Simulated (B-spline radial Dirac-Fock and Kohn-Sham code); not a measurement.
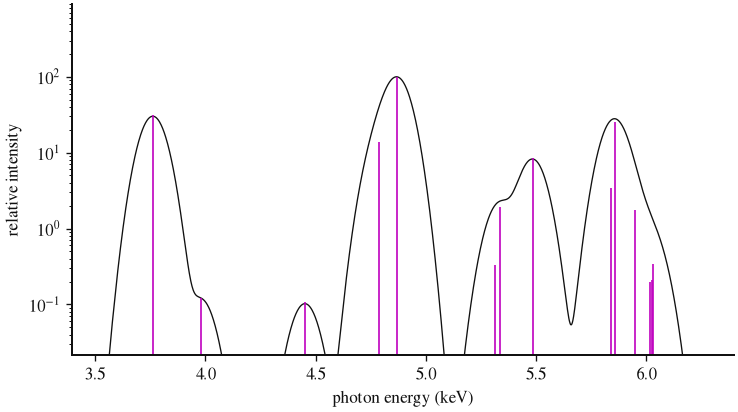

X-ray emission lines that fill an M3 (3p3/2) hole, broadened by a Gaussian of 120 eV full width, as by a silicon detector, on a logarithmic intensity axis. Lines at much lower energy are not shown. Multiplet splitting by the open shell is left out. It refers to neutral Rf ([Rn] 5f14 6d2 7s2). Level of theory: independent-particle rates on relativistic LDA orbitals of the hole state (multipoles to L = 3), energies from Dirac–Fock ΔSCF; calculated with a B-spline radial code. Widths ruled by Coster–Kronig decay come out up to twice the measured ones in this model.

> What multipole carries the M3-N7 line?

E2; it is forbidden as an electric dipole and holds 1.0 % of the emission.

> Which line is the strongest, where is it and what share of the photons does it carry?

M3-N5 (Mγ) at 4.8708 keV, 52.0 % of the radiative decays.

> How far apart are M3-N5 (Mγ) and M3-N1, and what is their intensity ratio?

1.11 keV apart, with M3-N1 at 0.31 of the intensity of M3-N5.

> What are the natural width, lifetime and fluorescence yield of the M3 hole?

Width 13.1 eV, lifetime 0.0502 fs, fluorescence yield 0.0223.
